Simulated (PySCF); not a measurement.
**SrP (quartet): the SCF solver's settings**

Do solver options change the result for SrP (quartet), or only the number of cycles?

Computed with PySCF 2.14.0. Level: each script names its method and basis.

4 further runs of the same task are left out: 1 for a known fault of the program, 3 that didn't finish.

## 1. The starting structure

SrP (quartet): 2 atoms, charge 0, spin multiplicity 4.

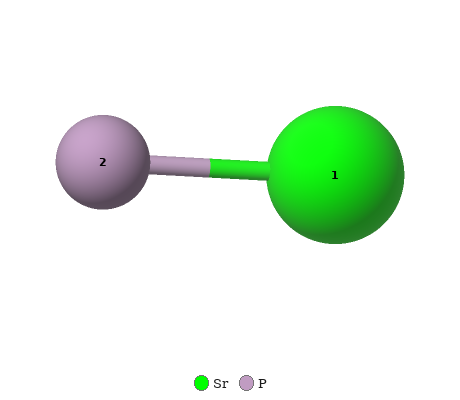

As it starts; strontium green, phosphorus pink; atoms are numbered from 1 in the order of the file.

## 2. Base script

input.py reads:

```python
from pyscf import gto, scf, mp

mol = gto.M(
    atom='Sr 0 0 0; P 0 0 2.498',
    basis='sbkjc',
    ecp={'Sr': 'sbkjc', 'P': 'sbkjc'},
    charge=0,
    spin=3,
    verbose=3,
)
mf = scf.UHF(mol)
mf.kernel()
mp.MP2(mf).kernel()
mf.dip_moment()
print('orbital energies (hartree):', [e[max(0, n-3):n+3].round(4) for e, n in zip(mf.mo_energy, mol.nelec)])
```

Run with:

```bash
> python input.py
```

The log of this run is left out.

It gives: E(SCF) = -6.823094 Eh, E(MP2) − E(SCF) = -0.01831 Eh, ⟨S²⟩ = 3.761, μ = 4.66 D (of the SCF density).

The bond length is a typed value, not an optimised one. The quartet is typed in the script; nothing here shows that it is the ground state.

## 3. Point-group symmetry on

Edit 1 changes point-group symmetry: off → on.

Changes to input.py since step 2:

```diff
@@ -8,2 +8,3 @@
     spin=3,
+    symmetry=True,
     verbose=3,
```

Run with:

```bash
> python input.py
```

Log:

```text
converged SCF energy = -6.82309389955666  <S^2> = 3.7607108  2S+1 = 4.0053518
E(UMP2) = -6.84140488600599  E_corr = -0.0183109864493359
E(SCS-UMP2) = -6.84188487055725  E_corr = -0.018790971000591
Dipole moment(X, Y, Z, Debye):  0.00000,  0.00000, -4.65553
orbital energies (hartree): [array([-0.3469, -0.3241, -0.1974,  0.0036,  0.0036,  0.03  ]), array([-0.5882, -0.2321, -0.0079,  0.0108,  0.0108])]
```

Wall time 0.65 s (1 thread, shared host).

Outcome: E(SCF) = -6.823094 Eh (no change), E(MP2) − E(SCF) = -0.01831 Eh, ⟨S²⟩ = 3.761, μ = 4.66 D (of the SCF density).

## 4. DIIS space 12

Edit 2 changes DIIS space: default → 12.

Changes to input.py since step 2:

```diff
@@ -11,2 +11,3 @@
 mf = scf.UHF(mol)
+mf.diis_space = 12
 mf.kernel()
```

Run with:

```bash
> python input.py
```

Log:

```text
converged SCF energy = -6.82309389955166  <S^2> = 3.7607106  2S+1 = 4.0053517
E(UMP2) = -6.84140486011456  E_corr = -0.0183109605628976
E(SCS-UMP2) = -6.84188483572662  E_corr = -0.0187909361749653
Dipole moment(X, Y, Z, Debye): -0.00000,  0.00000, -4.65556
orbital energies (hartree): [array([-0.3469, -0.3241, -0.1974,  0.0036,  0.0036,  0.03  ]), array([-0.5882, -0.2321, -0.0079,  0.0108,  0.0108])]
```

Wall time 0.62 s (1 thread, shared host).

This run: E(SCF) = -6.823094 Eh (no change), E(MP2) − E(SCF) = -0.01831 Eh, ⟨S²⟩ = 3.761, μ = 4.66 D (of the SCF density).

## 5. Level shift 0.5 hartree

Edit 3 changes level shift: none → 0.5 hartree.

Changes to input.py since step 2:

```diff
@@ -11,2 +11,3 @@
 mf = scf.UHF(mol)
+mf.level_shift = 0.5
 mf.kernel()
```

Run with:

```bash
> python input.py
```

Log:

```text
converged SCF energy = -6.82309389939193  <S^2> = 3.7607134  2S+1 = 4.0053531
E(UMP2) = -6.84140518228471  E_corr = -0.0183112828927785
E(SCS-UMP2) = -6.84188530021344  E_corr = -0.0187914008215044
Dipole moment(X, Y, Z, Debye): -0.00000,  0.00000, -4.65513
orbital energies (hartree): [array([-0.3469, -0.3241, -0.1974,  0.0036,  0.0036,  0.03  ]), array([-0.5882, -0.2321, -0.0079,  0.0108,  0.0108])]
```

Run time: 0.69 s. Hardware: 1 thread, shared host.

Outcome: E(SCF) = -6.823094 Eh (no change), E(MP2) − E(SCF) = -0.01831 Eh, ⟨S²⟩ = 3.761, μ = 4.66 D (of the SCF density).

## 6. Smearing width 0.2 hartree

Edit 4 changes smearing width: none → 0.2 hartree; step after the SCF: mp2 → none.

Changes to input.py since step 2:

```diff
@@ -1,2 +1,2 @@
-from pyscf import gto, scf, mp
+from pyscf import gto, scf
 
@@ -11,4 +11,4 @@
 mf = scf.UHF(mol)
+mf = scf.addons.smearing_(mf, sigma=0.2, method='fermi')
 mf.kernel()
-mp.MP2(mf).kernel()
 mf.dip_moment()
```

Run with:

```bash
> python input.py
```

Log:

```text
converged SCF energy = -5.91151066500124  <S^2> = -1.0658141e-14  2S+1 = 1
Dipole moment(X, Y, Z, Debye):  0.00000,  0.00000,  2.05784
orbital energies (hartree): [array([-0.3004, -0.3004, -0.105 , -0.0191, -0.0191, -0.0071]), array([-0.8491, -0.3172, -0.3004, -0.3004, -0.105 ])]
```

Run time: 0.57 s. Hardware: 1 thread, shared host.

The smearing width (0.2 hartree) was meant as a poor choice, so the numbers below may not describe SrP (quartet) as the base run means it. Outcome: E(SCF) = -5.911511 Eh, ⟨S²⟩ = 0.000, μ = 2.06 D (reversed against the base).

Smearing with one chemical potential does not keep the typed spin. The energy is that at the smeared occupations, without the entropy term. Smearing with one chemical potential need not keep the typed spin, and ⟨S²⟩ has no meaning at fractional occupations. Both spins end with the same levels: the smearing has lost the typed open shell.

## 7. Comparison

```csv
run,E(SCF) (hartree),from base (eV),SCF dipole (D),after the SCF
base,-6.823094,0,4.66,MP2 correlation -0.498 eV
point-group symmetry on,-6.823094,0.0000,4.66,MP2 correlation -0.498 eV
DIIS space 12,-6.823094,0.0000,4.66,MP2 correlation -0.498 eV
level shift 0.5 hartree,-6.823094,0.0000,4.66,MP2 correlation -0.498 eV
smearing width 0.2 hartree (poor choice),-5.911511,not comparable,2.06,n/a
```

Wall time on 1 thread, shared host, start-up included: base 0.69 s; point-group symmetry on 0.65 s; DIIS space 12 0.62 s; level shift 0.5 hartree 0.69 s; smearing width 0.2 hartree (poor choice) 0.57 s.

What this shows: With point-group symmetry on or DIIS space 12 or level shift 0.5 hartree the SCF ends at the base energy. Rows marked «poor choice» come from settings spoiled on purpose.
